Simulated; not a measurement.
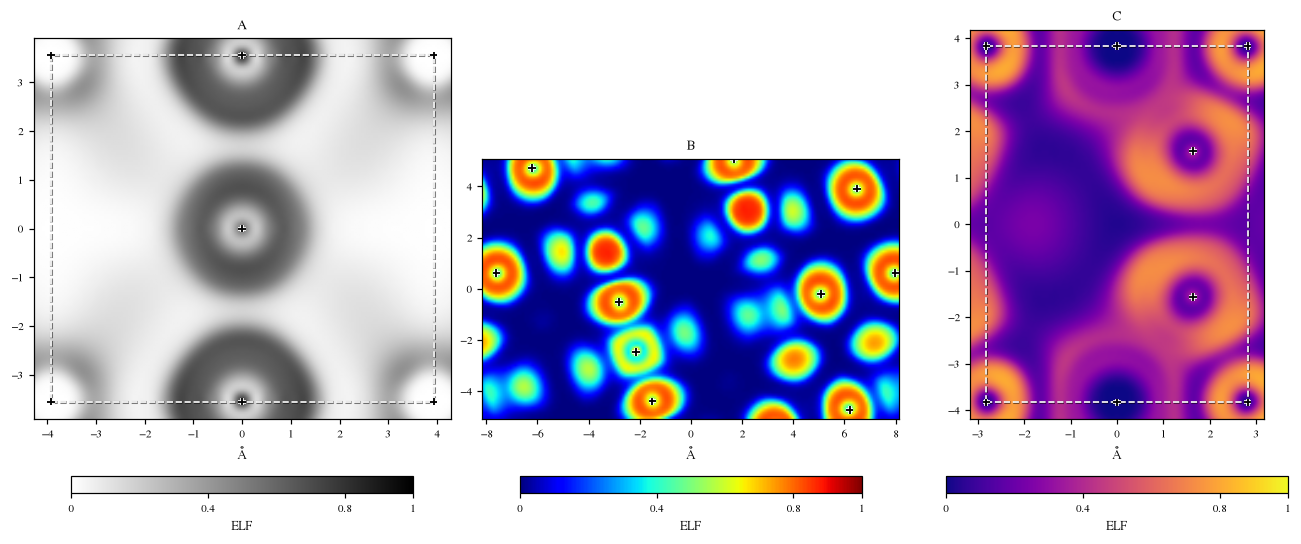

The ELF of 3 systems, each on a plane through atoms (crosses mark nuclei in the plane).

Computed with DFT, PBEsol, plane waves, PAW.

System 1: Nb$_{2}$SnAs$_{4}$, the (101) plane of the conventional cell. Space group P-42m; a cell that goes back to a database of computed crystals (as listed there, or changed since), not necessarily the ambient phase; started from the Cu2WS4-111 prototype, which need not be the ambient phase.

```xyz
7
Lattice="5.6162 0.0000 0.0000 0.0000 5.6162 0.0000 0.0000 0.0000 5.2214" Properties=species:S:1:pos:R:3 pbc="T T T"
Nb    0.0000    2.8081    0.0000
Nb    2.8081    0.0000    0.0000
Sn    0.0000    0.0000    0.0000
As    1.6376    3.9787    1.5663
As    3.9787    3.9787    3.6551
As    1.6376    1.6376    3.6551
As    3.9787    1.6376    1.5663
```

System 2: BeAsI$_{5}$, the (110) plane of the conventional cell. Space group P4/mmm; a cell that goes back to a database of computed crystals (as listed there, or changed since), not necessarily the ambient phase; started from the SiSnPd5-123 prototype, which need not be the ambient phase.

```
Be As I
1.0
     5.02234    0.00000    0.00000
     0.00000    5.02234    0.00000
     0.00000    0.00000    7.85328
Be As I
1 1 5
Direct
  0.00000 0.00000 0.50000
  0.50000 0.50000 0.00000
  0.00000 0.00000 0.00000
  0.50000 0.00000 0.71171
  0.00000 0.50000 0.71171
  0.50000 0.00000 0.28829
  0.00000 0.50000 0.28829
```

System 3: LuAsF$_{6}$, the (111) plane of the conventional cell. Space group R-3; a cell that goes back to a database of computed crystals (as listed there, or changed since), not necessarily the ambient phase; started from the CuSnF6-2 prototype, which need not be the ambient phase.

Q: Match each panel to its system.

A: Panel A is system 2, BeAsI$_{5}$: the plane holds Be, As and I. As–I (3.55 Å): the ELF is about 0.20 at the midpoint (no shared electron pair shows on this line). Panel B is system 3, LuAsF$_{6}$: the plane holds As and F. As–F (2.05 Å): the ELF peaks at about 0.80 in the valence shell of F, 0.5 Å from its nucleus, and drops to about 0.30 between the two atoms; no shared electron pair shows on this line. Panel C is system 1, Nb$_{2}$SnAs$_{4}$: the plane holds Nb, Sn and As. Nb–As (2.55 Å): the ELF is about 0.50 at the midpoint.

Timing: 3 timed runs behind this (PBEsol relaxation; inputs of 7 to 8 atoms) took 34 s to 5.3 min of wall time each, on 4 threads of Arm Neoverse V1. Launch command: `dft run input.yaml --threads 4 --pin off --max-ram 4608MiB --backend cpu --events-out ev --progress --plain --runs-dir out`. The hosts were shared with other jobs. The program was a development build.
